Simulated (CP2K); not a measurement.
Consider maleic anhydride at its PBE geometry (Å).

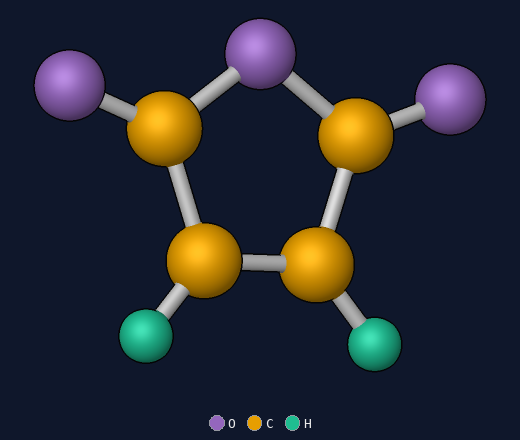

The molecule (oxygen purple, carbon orange, hydrogen teal).

```xyz
9

O     2.4721    0.3220    0.1985
C     1.2697    0.2504    0.1194
O     0.4233    1.3752    0.2840
C    -0.9118    0.9203    0.1197
O    -1.8683    1.6531    0.1989
C    -0.8665   -0.5415   -0.1505
C     0.4143   -0.9343   -0.1508
H    -1.7698   -1.1232   -0.3097
H     0.8369   -1.9221   -0.3097
```

Method: CP2K XAS_TDP, all-electron GAPW, PBEh(45%), aug-cc-pVDZ, TDA, GW2X-corrected core level, no relativity.

Q: Where do the O K-edge lines lie, and how strong are they?

Leading lines: O1 531.26 eV and O3 536.06 eV. The leading line of an atom is its first one with 35 % of the strongest within 2.5 eV of its lowest line over the strength cut. Core ionisation energies at this level: O1 538.91 and O3 539.88 eV.

The first six lines of each atom with a strength over 0.0015:

```tsv
atom	energy (eV)	states	strength, one atom	above the computed threshold
O1 (bonded to C), 2 alike	531.26	1	0.0380	
	536.40	1	0.0054	
	538.03	1	0.0041	
	538.88	1	0.0038	
	539.12	1	0.0032	yes
	540.14	1	0.0016	yes
O3 (bonded to 2 C)	536.06	1	0.0253	
	537.59	1	0.0095	
	538.31	1	0.0484	
	538.87	1	0.0036	
	539.20	1	0.0188	
	539.32	1	0.0039
```

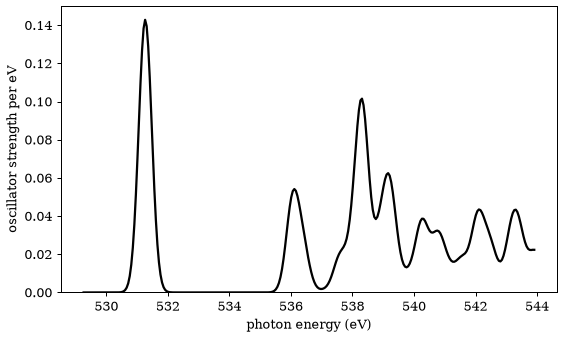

All atoms added, broadened by 0.5 eV.

Lines are vertical, at one geometry, with no vibrational structure. GW2X ionisation energies and lines can be off by 1 to 2 eV either way, and a good line position may hide errors that cancel. These values hold no scalar relativity, about 0.4 eV for O 1s. Rydberg lines, and the discretised continuum above threshold, depend on the basis and the box.

Measured cost: 18 s on 4 threads of Arm Neoverse V1, shared host (CP2K, core-level spectrum, PBEh(45%), all-electron, C4H2O3, 9 atoms, basis aug-cc-pVDZ).

[Banner, clock and machine lines of the logs are left out without a mark of their own.]

[Logs are printed without paths, hosts, clocks, repeated set-up lines and the standing remarks that a program may print on its own settings, such as how far it seeks lower states.]

[Hosts, paths, dates, database ids (printed as entryN), source tags and the programs' standing remarks are cut or masked in the printed files.]
